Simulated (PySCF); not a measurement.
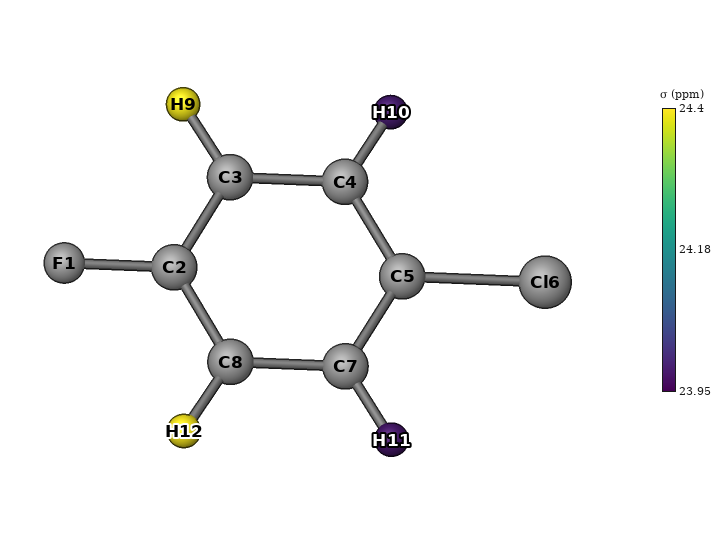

Atoms are coloured by their isotropic NMR shieldings (H only, the others grey). Computed geometry: PBE0-D3(BJ)/def2-SVP optimisation. No frequency run is at hand to confirm it as a minimum. Method: GIAO HF/pcSseg-2 NMR shielding, non-relativistic, gas phase (PySCF 2.14.0).

Give the isotropic NMR shieldings of the H atoms atom by atom.

```json
{"atom": "H9", "σ (ppm)": "24.39"}
{"atom": "H10", "σ (ppm)": "23.99"}
{"atom": "H11", "σ (ppm)": "23.98"}
{"atom": "H12", "σ (ppm)": "24.39"}
```

Timing: the HF/pcSseg-2 NMR shielding run behind this (12 atoms in its input) took 37 s of wall time on one thread (processor not recorded).
